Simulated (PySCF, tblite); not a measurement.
# C₆H₃F₃O: a rotation path, then NMR shifts on frames

Aim: move C₆H₃F₃O (`O=C1CC=C1C(F)=C(F)F`) away from its starting geometry and see how NMR shifts follow the geometry.

Programs: tblite 0.8.0 and PySCF 2.14.0, with density-fitted response routines of our own. Each step states its level of theory. These are calculated values for one molecule in the gas phase, unless marked as measured. Atoms are numbered from 0 throughout.

## Step 1: The starting structure

13 atoms, charge 0, multiplicity 1; geometry from: GFN2-xTB.

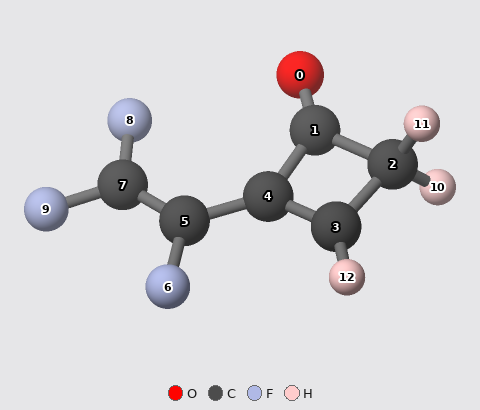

As it starts; oxygen red, carbon dark grey, fluorine light blue, hydrogen pink, atoms numbered.

## Step 2: The rotation path with GFN2-xTB

Job settings and geometry (Å):

```
{"job": {"kind": "neb", "xc": "GFN2-xTB", "basis": "xTB", "atoms": [1, 4, 5, 6], "turn": 180}, "charge": 0, "multiplicity": 1}
O     -0.767392     2.084980     0.434070
C     -0.891365     0.912028     0.283506
C     -2.075324    -0.075258     0.338897
C     -1.032292    -1.111178     0.009211
C      0.002478    -0.240976    -0.037619
C      1.406431    -0.405653    -0.300081
F      1.812503    -1.668346    -0.558252
C      2.333296     0.559988    -0.312319
F      2.086035     1.832825    -0.078876
F      3.617498     0.364880    -0.559898
H     -2.549149    -0.167717     1.315168
H     -2.843042     0.087675    -0.416268
H     -1.104064    -2.172761    -0.135267
```

Method: GFN2-xTB climbing-image nudged elastic band, gas phase.

The run is started by

```
> OMP_NUM_THREADS=1 python probes_run.py task.json out
```

The driver reads the jobs from task.json and runs them one after another.

The log of the run:

```text
image   E - E0 / eV
  0       0.0000
  1       0.0196
  2       0.0834
  3       0.1608
  4       0.1993
  5       0.1748
  6       0.1099
  7       0.0489
  8       0.0238
```

The final band, with the dihedral C1–C4–C5–F6:

| image | dihedral (°) | energy (eV) | energy (kcal/mol) |
| --- | --- | --- | --- |
| 0 | -180 | 0.000 | 0.0 |
| 1 | -158 | 0.020 | 0.5 |
| 2 | -135 | 0.083 | 1.9 |
| 3 | -112 | 0.161 | 3.7 |
| 4 | -88 | 0.199 | 4.6 |
| 5 | -66 | 0.175 | 4.0 |
| 6 | -44 | 0.110 | 2.5 |
| 7 | -22 | 0.049 | 1.1 |
| 8 | 0 | 0.024 | 0.5 |

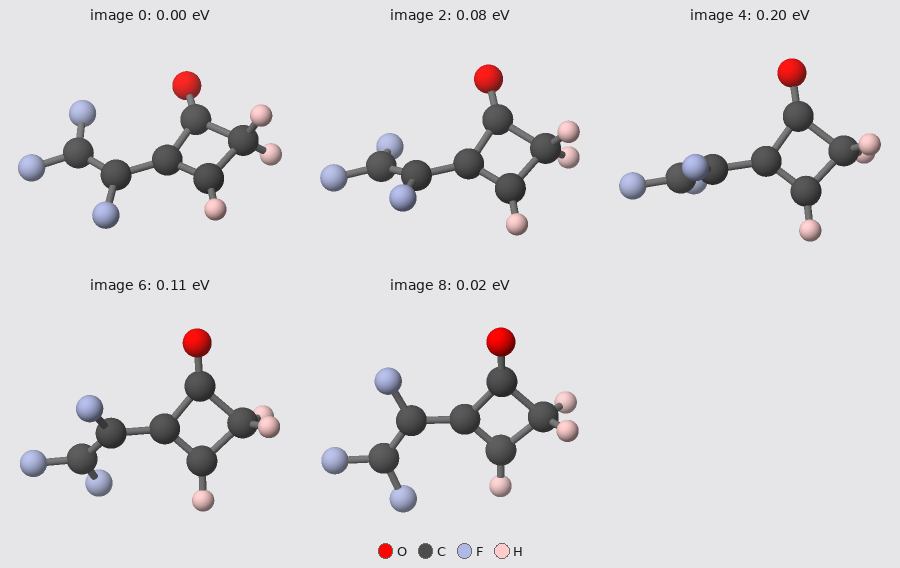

Images along the band.

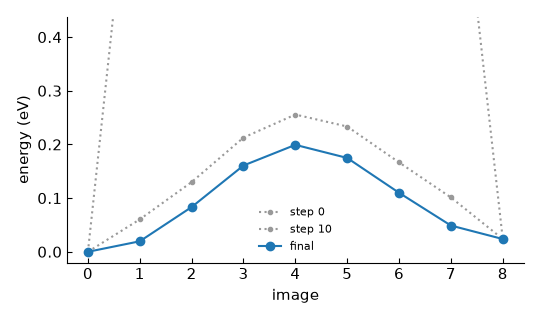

Energy along the band, early and final.

## Step 3: NMR shieldings: image 0, PBE0/pcSseg-1

Job settings and geometry (Å):

```
{"job": {"kind": "nmr", "xc": "PBE0", "basis": "pcSseg-1", "pop": false}, "charge": 0, "multiplicity": 1}
O     -0.767400     2.085000     0.434100
C     -0.891400     0.912000     0.283500
C     -2.075300    -0.075300     0.338900
C     -1.032300    -1.111200     0.009200
C      0.002500    -0.241000    -0.037600
C      1.406400    -0.405700    -0.300100
F      1.812500    -1.668300    -0.558300
C      2.333300     0.560000    -0.312300
F      2.086000     1.832800    -0.078900
F      3.617500     0.364900    -0.559900
H     -2.549100    -0.167700     1.315200
H     -2.843000     0.087700    -0.416300
H     -1.104100    -2.172800    -0.135300
```

Level: GIAO PBE0/pcSseg-1 NMR shielding, non-relativistic, gas phase.

The log of the run:

```text
coarse grid: 12720 points
cycle   1  E = -604.1233669343  dE =  2.023e+00  |g| = 1.034e+00  |ddm| = 3.702e+00
cycle   2  E = -603.6418219863  dE =  4.815e-01  |g| = 1.935e+00  |ddm| = 3.050e+00
cycle   3  E = -604.3113547693  dE = -6.695e-01  |g| = 2.287e-01  |ddm| = 2.293e+00
cycle   4  E = -604.3195256374  dE = -8.171e-03  |g| = 1.212e-01  |ddm| = 2.766e-01
cycle   5  E = -604.3222999869  dE = -2.774e-03  |g| = 3.677e-02  |ddm| = 1.304e-01
cycle   6  E = -604.3226031899  dE = -3.032e-04  |g| = 9.740e-03  |ddm| = 4.223e-02
cycle   7  E = -604.3226223266  dE = -1.914e-05  |g| = 3.287e-03  |ddm| = 9.929e-03
cycle   8  E = -604.3226245699  dE = -2.243e-06  |g| = 6.620e-04  |ddm| = 3.130e-03
final grid: 129384 points
cycle   9  E = -604.4129643242  dE = -3.235e-05  |g| = 1.286e-02  |ddm| = 4.091e-02
cycle  10  E = -604.4128667369  dE =  9.759e-05  |g| = 2.608e-02  |ddm| = 3.342e-02
cycle  11  E = -604.4129950727  dE = -1.283e-04  |g| = 2.271e-03  |ddm| = 2.417e-02
cycle  12  E = -604.4129960675  dE = -9.948e-07  |g| = 4.075e-04  |ddm| = 2.263e-03
cycle  13  E = -604.4129960874  dE = -1.997e-08  |g| = 1.934e-04  |ddm| = 4.661e-04
cycle  14  E = -604.4129960954  dE = -8.021e-09  |g| = 6.776e-05  |ddm| = 2.213e-04
cycle  15  E = -604.4129960966  dE = -1.131e-09  |g| = 1.366e-05  |ddm| = 7.814e-05
cycle  16  E = -604.4129960966  dE = -3.411e-11  |g| = 4.603e-06  |ddm| = 1.403e-05
converged SCF energy = -604.4129960966

GIAO shielding tensors (ppm)
atom      isotropic    diamagn.    paramagn.     s11        s22        s33       span
  0 O     -271.487     399.385    -670.871   -803.162   -331.213    319.916   1123.078
  1 C        2.857     244.093    -241.236    -86.391      8.807     86.155    172.546
  2 C      134.671     258.634    -123.963    107.760    143.614    152.639     44.879
  3 C       27.421     251.370    -223.949    -94.847      5.549    171.561    266.408
  4 C       39.504     262.961    -223.457    -53.297     63.121    108.688    161.985
  5 C       55.809     244.441    -188.633     18.644     55.778     93.004     74.360
  6 F      374.792     471.812     -97.020    334.763    382.307    407.307     72.545
  7 C       16.990     251.353    -234.363    -36.505     30.813     56.663     93.169
  8 F      274.482     475.818    -201.336    265.143    268.638    289.664     24.520
  9 F      264.010     468.764    -204.754    240.054    272.682    279.294     39.240
 10 H       28.312      29.241      -0.928     25.804     26.758     32.376      6.572
 11 H       28.314      29.237      -0.923     25.801     26.761     32.379      6.578
 12 H       23.368      31.965      -8.597     18.351     24.463     27.290      8.939
```

Run time: 66 s. Hardware: 1 thread, shared host.

The references, computed at this level on geometries of the same kind, shield at (ppm): 1H TMS 31.72, 13C TMS 186.9, 19F CFCl3 170.9, 17O H2O 336.1. Their shielding less the atom's gives the shift. The references are single molecules in the gas phase, so shifts against H2O, NH3, PH3, H3PO4 or CFCl3 are not on the usual liquid scales and can be off by tens of ppm. Each atom is listed at this fixed geometry, with no averaging over motion; a spectrum would average atoms that exchange fast.

| atoms | environment | σ (ppm) | δ (ppm) |
| --- | --- | --- | --- |
| C1 | ketone carbonyl carbon | 2.9 | 184.1 |
| C7 | fully substituted alkene carbon | 17.0 | 169.9 |
| C3 | β carbon of a C=C–C=O unit | 27.4 | 159.5 |
| C4 | α carbon of a C=C–C=O unit | 39.5 | 147.4 |
| C5 | fully substituted alkene carbon | 55.8 | 131.1 |
| C2 | sp3 CH2 α to a carbonyl | 134.7 | 52.3 |
| H12 | hydrogen on a β carbon of a C=C–C=O unit | 23.37 | 8.35 |
| H10 | hydrogen on an sp3 CH2 α to a carbonyl | 28.31 | 3.40 |
| H11 | hydrogen on an sp3 CH2 α to a carbonyl | 28.31 | 3.40 |
| O0 | ketone oxygen | -271.5 | 607.6 |
| F9 | vinylic fluorine | 264.0 | -93.1 |
| F8 | vinylic fluorine | 274.5 | -103.5 |
| F6 | vinylic fluorine | 374.8 | -203.8 |

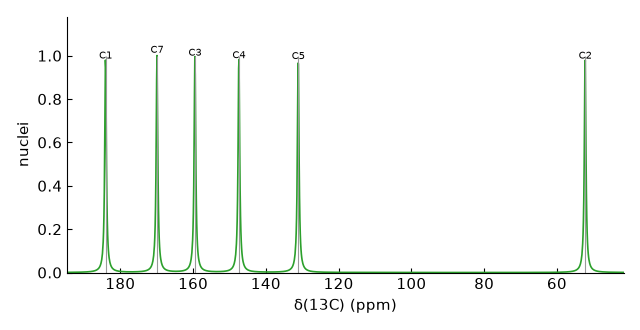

13C lines at the computed shifts, without couplings. Lines are broadened to a width of 0.53 ppm (Lorentzian).

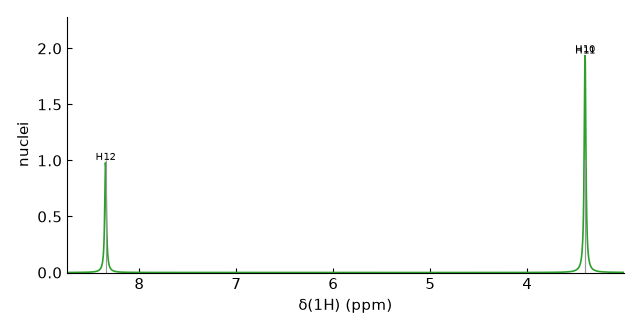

1H lines at the computed shifts, without couplings. Lines are broadened to a width of 0.02 ppm (Lorentzian).

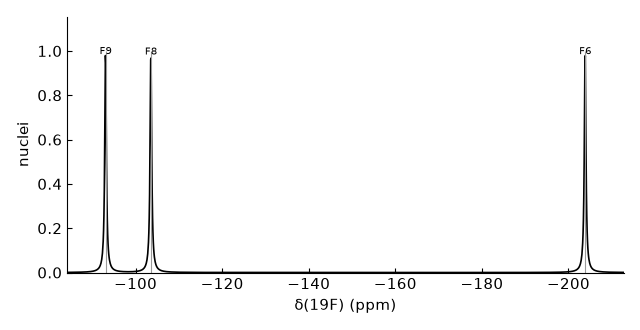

19F lines at the computed shifts, without couplings. Lines are broadened to a width of 0.44 ppm (Lorentzian).

Ring of atoms C1, C2, C3, C4: NICS(0) 5.5, NICS(1) -2.0, NICS(1)zz 1.6 ppm (means of both faces).

## Step 4: NMR shieldings: image 2, PBE0/pcSseg-1

Job settings and geometry (Å):

```
{"job": {"kind": "nmr", "xc": "PBE0", "basis": "pcSseg-1", "pop": false}, "charge": 0, "multiplicity": 1}
O     -0.970200     2.111200    -0.234500
C     -0.988700     0.941900    -0.021400
C     -2.067100    -0.078700     0.395500
C     -0.966900    -1.090200     0.202200
C     -0.015300    -0.190600    -0.120500
C      1.376300    -0.317900    -0.506500
F      1.667600    -1.347600    -1.332300
C      2.380700     0.466600    -0.111800
F      2.241300     1.467700     0.739600
F      3.644500     0.318600    -0.470400
H     -2.427300     0.038500     1.416000
H     -2.919000    -0.159400    -0.277900
H     -0.960200    -2.159600     0.304300
```

Level: GIAO PBE0/pcSseg-1 NMR shielding, non-relativistic, gas phase.

The log of the run:

```text
coarse grid: 12720 points
cycle   1  E = -604.1267902247  dE =  2.006e+00  |g| = 1.021e+00  |ddm| = 3.670e+00
cycle   2  E = -603.6316834339  dE =  4.951e-01  |g| = 1.936e+00  |ddm| = 3.060e+00
cycle   3  E = -604.3068474147  dE = -6.752e-01  |g| = 2.492e-01  |ddm| = 2.353e+00
cycle   4  E = -604.3170507688  dE = -1.020e-02  |g| = 1.198e-01  |ddm| = 2.990e-01
cycle   5  E = -604.3197348939  dE = -2.684e-03  |g| = 3.046e-02  |ddm| = 1.197e-01
cycle   6  E = -604.3199243090  dE = -1.894e-04  |g| = 9.264e-03  |ddm| = 3.585e-02
cycle   7  E = -604.3199411325  dE = -1.682e-05  |g| = 3.056e-03  |ddm| = 9.748e-03
cycle   8  E = -604.3199429833  dE = -1.851e-06  |g| = 7.940e-04  |ddm| = 2.900e-03
final grid: 129384 points
cycle   9  E = -604.4087874789  dE = -2.500e-05  |g| = 1.277e-02  |ddm| = 3.836e-02
cycle  10  E = -604.4086897288  dE =  9.775e-05  |g| = 2.601e-02  |ddm| = 3.315e-02
cycle  11  E = -604.4088185380  dE = -1.288e-04  |g| = 2.049e-03  |ddm| = 2.381e-02
cycle  12  E = -604.4088193335  dE = -7.955e-07  |g| = 3.946e-04  |ddm| = 1.916e-03
cycle  13  E = -604.4088193529  dE = -1.932e-08  |g| = 1.482e-04  |ddm| = 4.463e-04
cycle  14  E = -604.4088193569  dE = -4.015e-09  |g| = 4.800e-05  |ddm| = 1.538e-04
cycle  15  E = -604.4088193574  dE = -5.273e-10  |g| = 1.379e-05  |ddm| = 5.817e-05
converged SCF energy = -604.4088193574

GIAO shielding tensors (ppm)
atom      isotropic    diamagn.    paramagn.     s11        s22        s33       span
  0 O     -264.305     398.872    -663.177   -782.572   -329.209    318.865   1101.438
  1 C        1.137     245.090    -243.953    -87.075      6.830     83.658    170.733
  2 C      134.171     258.569    -124.397    105.864    143.566    153.084     47.219
  3 C       17.617     252.102    -234.485   -111.566     -3.448    167.864    279.430
  4 C       37.794     261.836    -224.042    -55.872     60.497    108.756    164.627
  5 C       57.864     244.791    -186.927     14.983     63.446     95.163     80.180
  6 F      361.868     471.307    -109.439    323.235    376.582    385.786     62.551
  7 C       17.182     251.105    -233.923    -42.398     36.070     57.874    100.272
  8 F      281.852     475.399    -193.547    263.381    282.029    300.146     36.765
  9 F      266.452     468.757    -202.305    239.409    276.786    283.162     43.754
 10 H       28.217      29.335      -1.117     25.977     26.509     32.167      6.190
 11 H       28.333      28.969      -0.636     25.689     26.898     32.412      6.723
 12 H       23.076      31.831      -8.755     17.495     24.675     27.057      9.562
```

Wall time 64 s (1 thread, shared host).

This run: δ C1 185.8, C7 169.7, C3 169.3, C4 149.1, H12 8.64, H10 3.50 ppm.

[end of part 1 of 2]
